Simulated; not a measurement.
**Molecular dynamics, with input and output: AlN$_{2}$H$_{4}$F (part 1 of 4)**

- system: AlN$_{2}$H$_{4}$F
- method: RKS B3LYP/def2-SVP

It belongs to a series of runs on one base structure; here: dynamics from the start. Figures and captions count atoms from 1; the log counts them from 0 in places.

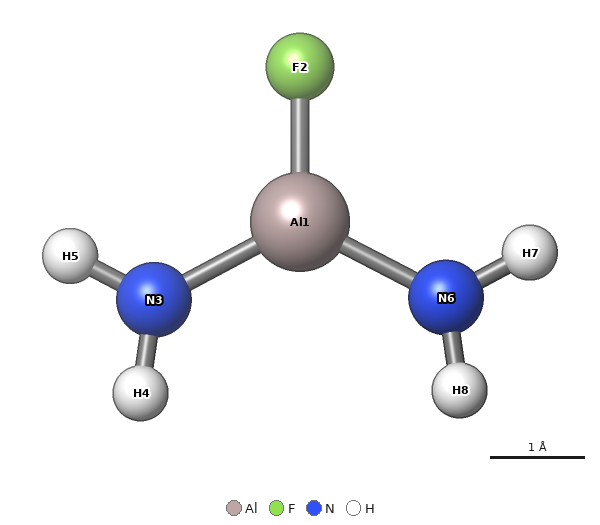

Fig. 1: The starting structure (ball-and-stick view, seen at a tilt; atoms are numbered from 1 in the order of the input). Sticks mark near contacts.

**Results in brief**

```tsv
quantity	value
outcome	finished
mean temperature over the second half	51 K
trajectory	300 steps, 150 fs
ensemble	nve_milne
temperature in the input	100.0 K
time step	0.5 fs
potential energy (last step)	−12357.0439 eV
mean-field energy (last step)	−12357.0439 eV
largest force (length of the vector) (last step)	1.094 eV/Å
hardware	1 thread of Intel Xeon (Granite Rapids), 32 GiB of memory available, shared host
wall time	6.5 min
peak memory	0.16 GiB
```

So short a trajectory is not equilibrated.

**Input**
```yaml
crystal:
  periodic: [false, false, false]
  atoms:
    - { symbol: Al, position_ang: [-0.002763, 0.034673, -0.098816] }
    - { symbol: F, position_ang: [-0.011379, 0.141781, 1.567247] }
    - { symbol: "N", position_ang: [1.55826, 0.096512, -0.924272] }
    - { symbol: H, position_ang: [1.708387, 0.028306, -1.925349] }
    - { symbol: H, position_ang: [2.447683, 0.202123, -0.446781] }
    - { symbol: "N", position_ang: [-1.555229, -0.132966, -0.925698] }
    - { symbol: H, position_ang: [-2.449535, -0.176948, -0.447622] }
    - { symbol: H, position_ang: [-1.695424, -0.193482, -1.928708] }
basis:
  gaussian: { orbitals: def2-SVP }
hamiltonian:
  xc: b3lyp
md:
  timestep: 0.5
  n_steps: 300
  ensemble: nve_milne
  temperature: 100.0
  initial_velocities: maxwell_boltzmann
  seed: 399396
```

Launched with:
```bash
dft run input.yaml --threads 1 --pin off --max-ram 2048MiB --backend cpu --events-out ev --progress --plain --runs-dir out
```

**The program's output**
```
Engine: dft, x86_64-unknown-linux-gnu
Functional definition: B3LYP
  parameter a0 = 0.2
  parameter ax = 0.72
  parameter ac = 0.81
  exchange = (1 - a0 - ax)*slater_x + ax*b88_x + a0*exact_x
  correlation = (1 - ac)*vwn_rpa_c + ac*lyp_c
835 factors; integrals over basis functions are off by at most 5.8e-4 eV
mean field evaluation 1: about -12342.7266 eV, gradient 8.6e1 eV
mean field evaluation 2: about -12323.8188 eV, gradient 1.2e2 eV
mean field evaluation 4: about -12357.0404 eV, gradient 4.4e0 eV
mean field evaluation 8: about -12357.0805 eV, gradient 1.6e-2 eV
mean field -12357.08049307 eV, -454.1143321901 hartree, gradient 6.1e-5 eV, S^2 0.000000; 0 other end points of the search recorded, 0 dependent functions left out
the calculation of the forces begins
reference -12357.08073262 eV, -454.1143409937 hartree; 20, 20 occupied and 60, 60 virtual orbitals, 835 factors
md step     0: t =     0.00 fs  T =   100.0 K  F+E_penalty+E_count = -12357.08049307 eV  E_kin = 0.077556 eV  conserved = -12357.00293707 eV  (24 SCF iters)
these checks for a lower state are left out or cut short: starts, cluster_reference, orbital_swaps, neighbouring_geometries, increment
835 factors; integrals over basis functions are off by at most 6.0e-4 eV
mean field evaluation 16: about -12357.0788 eV, gradient 4.7e-1 eV
mean field -12357.07937496 eV, -454.1142911005 hartree, gradient 1.2e-5 eV, S^2 0.000000; 0 other end points of the search recorded, 0 dependent functions left out
the calculation of the forces begins
reference -12357.07961496 eV, -454.1142999203 hartree; 20, 20 occupied and 60, 60 virtual orbitals, 835 factors
md step     1: t =     0.50 fs  T =    98.6 K  F+E_penalty+E_count = -12357.07937496 eV  E_kin = 0.076463 eV  conserved = -12357.00291243 eV  (23 SCF iters)
[... from here on the SCF iterations and repeated set-up lines of each step are left out, up to the last step ...]
md step     2: t =     1.00 fs  T =    94.8 K  F+E_penalty+E_count = -12357.07645224 eV  E_kin = 0.073517 eV  conserved = -12357.00293504 eV  (22 SCF iters)
md step     3: t =     1.50 fs  T =    89.8 K  F+E_penalty+E_count = -12357.07262122 eV  E_kin = 0.069678 eV  conserved = -12357.00294309 eV  (23 SCF iters)
md step     4: t =     2.00 fs  T =    85.1 K  F+E_penalty+E_count = -12357.06891264 eV  E_kin = 0.065974 eV  conserved = -12357.00293831 eV  (22 SCF iters)
md step     5: t =     2.50 fs  T =    81.4 K  F+E_penalty+E_count = -12357.06609979 eV  E_kin = 0.063162 eV  conserved = -12357.00293804 eV  (23 SCF iters)
md step     6: t =     3.00 fs  T =    79.3 K  F+E_penalty+E_count = -12357.06441698 eV  E_kin = 0.061480 eV  conserved = -12357.00293747 eV  (22 SCF iters)
md step     7: t =     3.50 fs  T =    78.1 K  F+E_penalty+E_count = -12357.06349018 eV  E_kin = 0.060550 eV  conserved = -12357.00294054 eV  (23 SCF iters)
md step     8: t =     4.00 fs  T =    76.8 K  F+E_penalty+E_count = -12357.06253601 eV  E_kin = 0.059596 eV  conserved = -12357.00294044 eV  (22 SCF iters)
md step     9: t =     4.50 fs  T =    74.5 K  F+E_penalty+E_count = -12357.06070388 eV  E_kin = 0.057772 eV  conserved = -12357.00293171 eV  (22 SCF iters)
md step    10: t =     5.00 fs  T =    70.3 K  F+E_penalty+E_count = -12357.05747500 eV  E_kin = 0.054534 eV  conserved = -12357.00294088 eV  (23 SCF iters)
md step    11: t =     5.50 fs  T =    64.5 K  F+E_penalty+E_count = -12357.05294958 eV  E_kin = 0.050008 eV  conserved = -12357.00294126 eV  (22 SCF iters)
md step    12: t =     6.00 fs  T =    57.9 K  F+E_penalty+E_count = -12357.04785966 eV  E_kin = 0.044926 eV  conserved = -12357.00293371 eV  (23 SCF iters)
md step    13: t =     6.50 fs  T =    52.0 K  F+E_penalty+E_count = -12357.04329706 eV  E_kin = 0.040356 eV  conserved = -12357.00294075 eV  (22 SCF iters)
md step    14: t =     7.00 fs  T =    48.1 K  F+E_penalty+E_count = -12357.04022181 eV  E_kin = 0.037281 eV  conserved = -12357.00294091 eV  (21 SCF iters)
md step    15: t =     7.50 fs  T =    46.5 K  F+E_penalty+E_count = -12357.03902076 eV  E_kin = 0.036080 eV  conserved = -12357.00294039 eV  (22 SCF iters)
md step    16: t =     8.00 fs  T =    46.9 K  F+E_penalty+E_count = -12357.03933819 eV  E_kin = 0.036401 eV  conserved = -12357.00293707 eV  (22 SCF iters)
md step    17: t =     8.50 fs  T =    48.1 K  F+E_penalty+E_count = -12357.04024132 eV  E_kin = 0.037304 eV  conserved = -12357.00293697 eV  (22 SCF iters)
md step    18: t =     9.00 fs  T =    48.7 K  F+E_penalty+E_count = -12357.04068292 eV  E_kin = 0.037740 eV  conserved = -12357.00294308 eV  (22 SCF iters)
md step    19: t =     9.50 fs  T =    47.8 K  F+E_penalty+E_count = -12357.03997806 eV  E_kin = 0.037044 eV  conserved = -12357.00293373 eV  (22 SCF iters)
md step    20: t =    10.00 fs  T =    45.3 K  F+E_penalty+E_count = -12357.03807872 eV  E_kin = 0.035143 eV  conserved = -12357.00293550 eV  (23 SCF iters)
md step    21: t =    10.50 fs  T =    42.1 K  F+E_penalty+E_count = -12357.03555869 eV  E_kin = 0.032616 eV  conserved = -12357.00294244 eV  (25 SCF iters)
md step    22: t =    11.00 fs  T =    39.2 K  F+E_penalty+E_count = -12357.03332238 eV  E_kin = 0.030386 eV  conserved = -12357.00293685 eV  (22 SCF iters)
md step    23: t =    11.50 fs  T =    37.8 K  F+E_penalty+E_count = -12357.03221937 eV  E_kin = 0.029281 eV  conserved = -12357.00293799 eV  (21 SCF iters)
md step    24: t =    12.00 fs  T =    38.4 K  F+E_penalty+E_count = -12357.03268493 eV  E_kin = 0.029747 eV  conserved = -12357.00293786 eV  (22 SCF iters)
md step    25: t =    12.50 fs  T =    40.8 K  F+E_penalty+E_count = -12357.03455380 eV  E_kin = 0.031613 eV  conserved = -12357.00294105 eV  (21 SCF iters)
md step    26: t =    13.00 fs  T =    44.1 K  F+E_penalty+E_count = -12357.03713380 eV  E_kin = 0.034195 eV  conserved = -12357.00293913 eV  (22 SCF iters)
md step    27: t =    13.50 fs  T =    47.1 K  F+E_penalty+E_count = -12357.03946166 eV  E_kin = 0.036530 eV  conserved = -12357.00293197 eV  (22 SCF iters)
md step    28: t =    14.00 fs  T =    48.7 K  F+E_penalty+E_count = -12357.04069816 eV  E_kin = 0.037756 eV  conserved = -12357.00294263 eV  (23 SCF iters)
md step    29: t =    14.50 fs  T =    48.4 K  F+E_penalty+E_count = -12357.04050075 eV  E_kin = 0.037561 eV  conserved = -12357.00293955 eV  (23 SCF iters)
md step    30: t =    15.00 fs  T =    46.8 K  F+E_penalty+E_count = -12357.03919015 eV  E_kin = 0.036258 eV  conserved = -12357.00293265 eV  (22 SCF iters)
md step    31: t =    15.50 fs  T =    44.7 K  F+E_penalty+E_count = -12357.03763805 eV  E_kin = 0.034696 eV  conserved = -12357.00294226 eV  (21 SCF iters)
md step    32: t =    16.00 fs  T =    43.7 K  F+E_penalty+E_count = -12357.03685971 eV  E_kin = 0.033919 eV  conserved = -12357.00294086 eV  (22 SCF iters)
md step    33: t =    16.50 fs  T =    44.6 K  F+E_penalty+E_count = -12357.03752732 eV  E_kin = 0.034588 eV  conserved = -12357.00293917 eV  (21 SCF iters)
md step    34: t =    17.00 fs  T =    47.3 K  F+E_penalty+E_count = -12357.03963265 eV  E_kin = 0.036695 eV  conserved = -12357.00293777 eV  (23 SCF iters)
md step    35: t =    17.50 fs  T =    51.0 K  F+E_penalty+E_count = -12357.04246069 eV  E_kin = 0.039522 eV  conserved = -12357.00293912 eV  (22 SCF iters)
md step    36: t =    18.00 fs  T =    54.2 K  F+E_penalty+E_count = -12357.04493970 eV  E_kin = 0.041997 eV  conserved = -12357.00294259 eV  (22 SCF iters)
md step    37: t =    18.50 fs  T =    55.7 K  F+E_penalty+E_count = -12357.04612884 eV  E_kin = 0.043196 eV  conserved = -12357.00293263 eV  (22 SCF iters)
md step    38: t =    19.00 fs  T =    55.0 K  F+E_penalty+E_count = -12357.04561482 eV  E_kin = 0.042678 eV  conserved = -12357.00293730 eV  (23 SCF iters)
md step    39: t =    19.50 fs  T =    52.5 K  F+E_penalty+E_count = -12357.04365486 eV  E_kin = 0.040712 eV  conserved = -12357.00294263 eV  (22 SCF iters)
md step    40: t =    20.00 fs  T =    49.1 K  F+E_penalty+E_count = -12357.04100803 eV  E_kin = 0.038073 eV  conserved = -12357.00293502 eV  (22 SCF iters)
md step    41: t =    20.50 fs  T =    46.0 K  F+E_penalty+E_count = -12357.03859228 eV  E_kin = 0.035654 eV  conserved = -12357.00293825 eV  (21 SCF iters)
md step    42: t =    21.00 fs  T =    44.0 K  F+E_penalty+E_count = -12357.03708853 eV  E_kin = 0.034149 eV  conserved = -12357.00293951 eV  (21 SCF iters)
md step    43: t =    21.50 fs  T =    43.5 K  F+E_penalty+E_count = -12357.03666694 eV  E_kin = 0.033726 eV  conserved = -12357.00294054 eV  (22 SCF iters)
md step    44: t =    22.00 fs  T =    43.8 K  F+E_penalty+E_count = -12357.03694136 eV  E_kin = 0.034004 eV  conserved = -12357.00293777 eV  (25 SCF iters)
md step    45: t =    22.50 fs  T =    44.1 K  F+E_penalty+E_count = -12357.03711731 eV  E_kin = 0.034183 eV  conserved = -12357.00293408 eV  (22 SCF iters)
md step    46: t =    23.00 fs  T =    43.1 K  F+E_penalty+E_count = -12357.03633364 eV  E_kin = 0.033390 eV  conserved = -12357.00294338 eV  (22 SCF iters)
md step    47: t =    23.50 fs  T =    40.1 K  F+E_penalty+E_count = -12357.03405485 eV  E_kin = 0.031118 eV  conserved = -12357.00293713 eV  (22 SCF iters)
md step    48: t =    24.00 fs  T =    35.3 K  F+E_penalty+E_count = -12357.03034172 eV  E_kin = 0.027408 eV  conserved = -12357.00293332 eV  (22 SCF iters)
md step    49: t =    24.50 fs  T =    29.6 K  F+E_penalty+E_count = -12357.02589470 eV  E_kin = 0.022952 eV  conserved = -12357.00294319 eV  (21 SCF iters)
md step    50: t =    25.00 fs  T =    24.3 K  F+E_penalty+E_count = -12357.02178535 eV  E_kin = 0.018846 eV  conserved = -12357.00293944 eV  (22 SCF iters)
md step    51: t =    25.50 fs  T =    20.7 K  F+E_penalty+E_count = -12357.01901022 eV  E_kin = 0.016072 eV  conserved = -12357.00293865 eV  (21 SCF iters)
md step    52: t =    26.00 fs  T =    19.5 K  F+E_penalty+E_count = -12357.01805455 eV  E_kin = 0.015116 eV  conserved = -12357.00293865 eV  (20 SCF iters)
md step    53: t =    26.50 fs  T =    20.3 K  F+E_penalty+E_count = -12357.01868090 eV  E_kin = 0.015740 eV  conserved = -12357.00294051 eV  (23 SCF iters)
md step    54: t =    27.00 fs  T =    22.1 K  F+E_penalty+E_count = -12357.02009986 eV  E_kin = 0.017158 eV  conserved = -12357.00294193 eV  (22 SCF iters)
md step    55: t =    27.50 fs  T =    23.8 K  F+E_penalty+E_count = -12357.02137270 eV  E_kin = 0.018440 eV  conserved = -12357.00293221 eV  (21 SCF iters)
md step    56: t =    28.00 fs  T =    24.4 K  F+E_penalty+E_count = -12357.02185730 eV  E_kin = 0.018918 eV  conserved = -12357.00293925 eV  (22 SCF iters)
md step    57: t =    28.50 fs  T =    23.9 K  F+E_penalty+E_count = -12357.02149108 eV  E_kin = 0.018549 eV  conserved = -12357.00294232 eV  (21 SCF iters)
md step    58: t =    29.00 fs  T =    23.0 K  F+E_penalty+E_count = -12357.02077269 eV  E_kin = 0.017840 eV  conserved = -12357.00293317 eV  (22 SCF iters)
md step    59: t =    29.50 fs  T =    22.7 K  F+E_penalty+E_count = -12357.02051518 eV  E_kin = 0.017576 eV  conserved = -12357.00293909 eV  (21 SCF iters)
md step    60: t =    30.00 fs  T =    23.9 K  F+E_penalty+E_count = -12357.02146588 eV  E_kin = 0.018525 eV  conserved = -12357.00294083 eV  (21 SCF iters)
md step    61: t =    30.50 fs  T =    27.1 K  F+E_penalty+E_count = -12357.02397770 eV  E_kin = 0.021039 eV  conserved = -12357.00293911 eV  (22 SCF iters)
md step    62: t =    31.00 fs  T =    32.1 K  F+E_penalty+E_count = -12357.02785524 eV  E_kin = 0.024918 eV  conserved = -12357.00293713 eV  (21 SCF iters)
md step    63: t =    31.50 fs  T =    38.0 K  F+E_penalty+E_count = -12357.03238808 eV  E_kin = 0.029451 eV  conserved = -12357.00293667 eV  (22 SCF iters)
md step    64: t =    32.00 fs  T =    43.4 K  F+E_penalty+E_count = -12357.03661322 eV  E_kin = 0.033670 eV  conserved = -12357.00294296 eV  (23 SCF iters)
md step    65: t =    32.50 fs  T =    47.4 K  F+E_penalty+E_count = -12357.03968627 eV  E_kin = 0.036751 eV  conserved = -12357.00293504 eV  (23 SCF iters)
md step    66: t =    33.00 fs  T =    49.4 K  F+E_penalty+E_count = -12357.04121335 eV  E_kin = 0.038278 eV  conserved = -12357.00293504 eV  (22 SCF iters)
md step    67: t =    33.50 fs  T =    49.6 K  F+E_penalty+E_count = -12357.04142552 eV  E_kin = 0.038482 eV  conserved = -12357.00294340 eV  (25 SCF iters)
md step    68: t =    34.00 fs  T =    49.2 K  F+E_penalty+E_count = -12357.04106228 eV  E_kin = 0.038125 eV  conserved = -12357.00293752 eV  (22 SCF iters)
md step    69: t =    34.50 fs  T =    49.1 K  F+E_penalty+E_count = -12357.04102545 eV  E_kin = 0.038087 eV  conserved = -12357.00293868 eV  (23 SCF iters)
md step    70: t =    35.00 fs  T =    50.3 K  F+E_penalty+E_count = -12357.04193268 eV  E_kin = 0.038993 eV  conserved = -12357.00293948 eV  (21 SCF iters)
md step    71: t =    35.50 fs  T =    52.7 K  F+E_penalty+E_count = -12357.04379777 eV  E_kin = 0.040857 eV  conserved = -12357.00294074 eV  (22 SCF iters)
md step    72: t =    36.00 fs  T =    55.6 K  F+E_penalty+E_count = -12357.04604487 eV  E_kin = 0.043104 eV  conserved = -12357.00294102 eV  (22 SCF iters)
md step    73: t =    36.50 fs  T =    57.8 K  F+E_penalty+E_count = -12357.04779340 eV  E_kin = 0.044861 eV  conserved = -12357.00293278 eV  (22 SCF iters)
md step    74: t =    37.00 fs  T =    58.5 K  F+E_penalty+E_count = -12357.04829064 eV  E_kin = 0.045350 eV  conserved = -12357.00294069 eV  (22 SCF iters)
md step    75: t =    37.50 fs  T =    57.2 K  F+E_penalty+E_count = -12357.04727068 eV  E_kin = 0.044330 eV  conserved = -12357.00294108 eV  (22 SCF iters)
md step    76: t =    38.00 fs  T =    54.3 K  F+E_penalty+E_count = -12357.04505340 eV  E_kin = 0.042121 eV  conserved = -12357.00293258 eV  (22 SCF iters)
md step    77: t =    38.50 fs  T =    50.9 K  F+E_penalty+E_count = -12357.04239849 eV  E_kin = 0.039459 eV  conserved = -12357.00293989 eV  (22 SCF iters)
md step    78: t =    39.00 fs  T =    48.0 K  F+E_penalty+E_count = -12357.04017173 eV  E_kin = 0.037231 eV  conserved = -12357.00294086 eV  (23 SCF iters)
md step    79: t =    39.50 fs  T =    46.5 K  F+E_penalty+E_count = -12357.03900380 eV  E_kin = 0.036065 eV  conserved = -12357.00293846 eV  (22 SCF iters)
md step    80: t =    40.00 fs  T =    46.6 K  F+E_penalty+E_count = -12357.03906570 eV  E_kin = 0.036129 eV  conserved = -12357.00293664 eV  (23 SCF iters)
md step    81: t =    40.50 fs  T =    47.8 K  F+E_penalty+E_count = -12357.04000528 eV  E_kin = 0.037067 eV  conserved = -12357.00293837 eV  (22 SCF iters)
md step    82: t =    41.00 fs  T =    49.2 K  F+E_penalty+E_count = -12357.04111611 eV  E_kin = 0.038173 eV  conserved = -12357.00294302 eV  (22 SCF iters)
md step    83: t =    41.50 fs  T =    49.9 K  F+E_penalty+E_count = -12357.04163865 eV  E_kin = 0.038706 eV  conserved = -12357.00293311 eV  (22 SCF iters)
md step    84: t =    42.00 fs  T =    49.2 K  F+E_penalty+E_count = -12357.04108394 eV  E_kin = 0.038147 eV  conserved = -12357.00293656 eV  (22 SCF iters)
md step    85: t =    42.50 fs  T =    47.1 K  F+E_penalty+E_count = -12357.03947384 eV  E_kin = 0.036530 eV  conserved = -12357.00294404 eV  (23 SCF iters)
md step    86: t =    43.00 fs  T =    44.4 K  F+E_penalty+E_count = -12357.03734738 eV  E_kin = 0.034412 eV  conserved = -12357.00293492 eV  (22 SCF iters)
md step    87: t =    43.50 fs  T =    42.0 K  F+E_penalty+E_count = -12357.03553916 eV  E_kin = 0.032601 eV  conserved = -12357.00293831 eV  (23 SCF iters)
md step    88: t =    44.00 fs  T =    41.1 K  F+E_penalty+E_count = -12357.03479394 eV  E_kin = 0.031853 eV  conserved = -12357.00294108 eV  (22 SCF iters)
md step    89: t =    44.50 fs  T =    41.9 K  F+E_penalty+E_count = -12357.03541043 eV  E_kin = 0.032471 eV  conserved = -12357.00293967 eV  (22 SCF iters)
md step    90: t =    45.00 fs  T =    44.1 K  F+E_penalty+E_count = -12357.03712424 eV  E_kin = 0.034185 eV  conserved = -12357.00293930 eV  (25 SCF iters)
md step    91: t =    45.50 fs  T =    46.8 K  F+E_penalty+E_count = -12357.03924137 eV  E_kin = 0.036307 eV  conserved = -12357.00293483 eV  (23 SCF iters)
md step    92: t =    46.00 fs  T =    49.1 K  F+E_penalty+E_count = -12357.04098647 eV  E_kin = 0.038045 eV  conserved = -12357.00294128 eV  (22 SCF iters)
md step    93: t =    46.50 fs  T =    50.2 K  F+E_penalty+E_count = -12357.04187525 eV  E_kin = 0.038936 eV  conserved = -12357.00293876 eV  (22 SCF iters)
md step    94: t =    47.00 fs  T =    50.3 K  F+E_penalty+E_count = -12357.04191210 eV  E_kin = 0.038979 eV  conserved = -12357.00293330 eV  (22 SCF iters)
md step    95: t =    47.50 fs  T =    49.8 K  F+E_penalty+E_count = -12357.04157172 eV  E_kin = 0.038631 eV  conserved = -12357.00294053 eV  (23 SCF iters)
md step    96: t =    48.00 fs  T =    49.8 K  F+E_penalty+E_count = -12357.04156675 eV  E_kin = 0.038627 eV  conserved = -12357.00293956 eV  (22 SCF iters)
md step    97: t =    48.50 fs  T =    51.1 K  F+E_penalty+E_count = -12357.04254323 eV  E_kin = 0.039605 eV  conserved = -12357.00293801 eV  (23 SCF iters)
md step    98: t =    49.00 fs  T =    54.0 K  F+E_penalty+E_count = -12357.04481609 eV  E_kin = 0.041879 eV  conserved = -12357.00293679 eV  (23 SCF iters)
md step    99: t =    49.50 fs  T =    58.4 K  F+E_penalty+E_count = -12357.04821907 eV  E_kin = 0.045280 eV  conserved = -12357.00293923 eV  (22 SCF iters)
md step   100: t =    50.00 fs  T =    63.5 K  F+E_penalty+E_count = -12357.05216676 eV  E_kin = 0.049224 eV  conserved = -12357.00294239 eV  (22 SCF iters)
md step   101: t =    50.50 fs  T =    68.2 K  F+E_penalty+E_count = -12357.05586301 eV  E_kin = 0.052931 eV  conserved = -12357.00293222 eV  (23 SCF iters)
md step   102: t =    51.00 fs  T =    71.8 K  F+E_penalty+E_count = -12357.05859319 eV  E_kin = 0.055655 eV  conserved = -12357.00293812 eV  (23 SCF iters)
md step   103: t =    51.50 fs  T =    73.6 K  F+E_penalty+E_count = -12357.06001065 eV  E_kin = 0.057067 eV  conserved = -12357.00294372 eV  (22 SCF iters)
md step   104: t =    52.00 fs  T =    73.9 K  F+E_penalty+E_count = -12357.06025856 eV  E_kin = 0.057326 eV  conserved = -12357.00293299 eV  (22 SCF iters)
md step   105: t =    52.50 fs  T =    73.4 K  F+E_penalty+E_count = -12357.05988721 eV  E_kin = 0.056949 eV  conserved = -12357.00293862 eV  (22 SCF iters)
md step   106: t =    53.00 fs  T =    73.0 K  F+E_penalty+E_count = -12357.05956485 eV  E_kin = 0.056623 eV  conserved = -12357.00294198 eV  (21 SCF iters)
md step   107: t =    53.50 fs  T =    73.2 K  F+E_penalty+E_count = -12357.05972620 eV  E_kin = 0.056788 eV  conserved = -12357.00293854 eV  (22 SCF iters)
md step   108: t =    54.00 fs  T =    74.0 K  F+E_penalty+E_count = -12357.06035450 eV  E_kin = 0.057416 eV  conserved = -12357.00293832 eV  (22 SCF iters)
md step   109: t =    54.50 fs  T =    74.8 K  F+E_penalty+E_count = -12357.06096814 eV  E_kin = 0.058031 eV  conserved = -12357.00293684 eV  (23 SCF iters)
md step   110: t =    55.00 fs  T =    74.7 K  F+E_penalty+E_count = -12357.06086165 eV  E_kin = 0.057920 eV  conserved = -12357.00294168 eV  (23 SCF iters)
md step   111: t =    55.50 fs  T =    72.9 K  F+E_penalty+E_count = -12357.05945475 eV  E_kin = 0.056518 eV  conserved = -12357.00293680 eV  (22 SCF iters)
md step   112: t =    56.00 fs  T =    69.1 K  F+E_penalty+E_count = -12357.05655682 eV  E_kin = 0.053623 eV  conserved = -12357.00293431 eV  (22 SCF iters)
md step   113: t =    56.50 fs  T =    63.9 K  F+E_penalty+E_count = -12357.05246264 eV  E_kin = 0.049521 eV  conserved = -12357.00294137 eV  (25 SCF iters)
md step   114: t =    57.00 fs  T =    57.9 K  F+E_penalty+E_count = -12357.04782589 eV  E_kin = 0.044888 eV  conserved = -12357.00293806 eV  (23 SCF iters)
md step   115: t =    57.50 fs  T =    52.2 K  F+E_penalty+E_count = -12357.04340931 eV  E_kin = 0.040472 eV  conserved = -12357.00293749 eV  (22 SCF iters)
```
